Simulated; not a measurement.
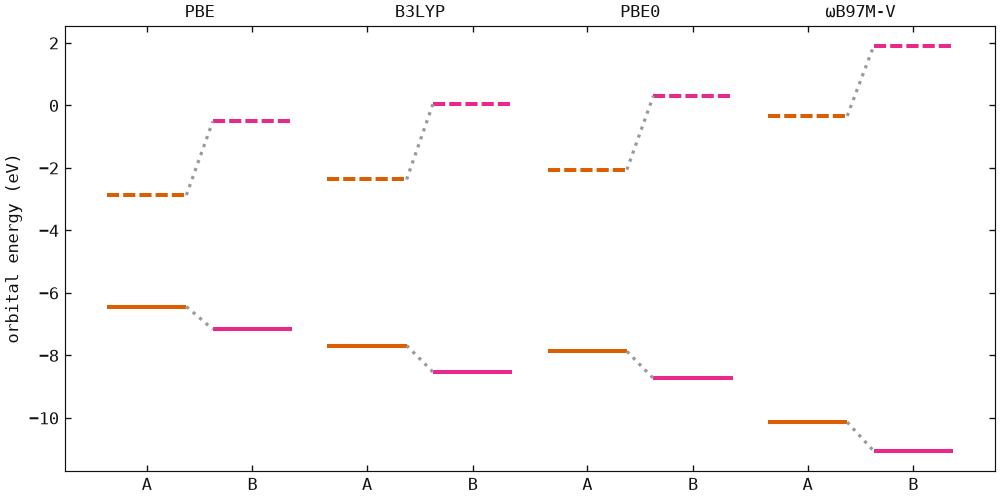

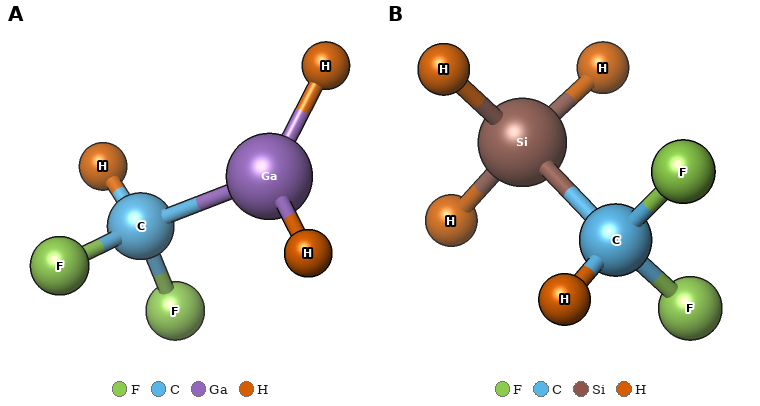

One change: A, CH₃F₂Ga (SMILES F[CH](F)[GaH2]), becomes B, CH₄F₂Si (SMILES FC(F)[SiH3]). GaH₂ on C is replaced by SiH₃. HOMO (solid) and LUMO (dashed) computed in def2-TZVPP at PBE0-D4/def2-TZVP geometries, both minima by their frequencies, gas phase. Empty levels above zero depend strongly on the basis.

**What does the change do to HOMO and LUMO?**

PBE: the HOMO falls by 0.73 eV, the LUMO rises by 2.36 eV, and the separation goes from 3.57 to 6.65 eV. B3LYP: the HOMO falls by 0.85 eV, the LUMO rises by 2.43 eV, and the separation goes from 5.32 to 8.59 eV. PBE0: the HOMO falls by 0.87 eV, the LUMO rises by 2.36 eV, and the separation goes from 5.82 to 9.04 eV. ωB97M-V: the HOMO falls by 0.92 eV, the LUMO rises by 2.23 eV, and the separation goes from 9.80 to 12.95 eV.

**Do the functionals agree on the effect?**

They agree on the direction for both levels; the HOMO shift lies between −0.92 and −0.73 eV and the LUMO shift between 2.23 and 2.43 eV, while the separations themselves differ by up to 6.3 eV between functionals.
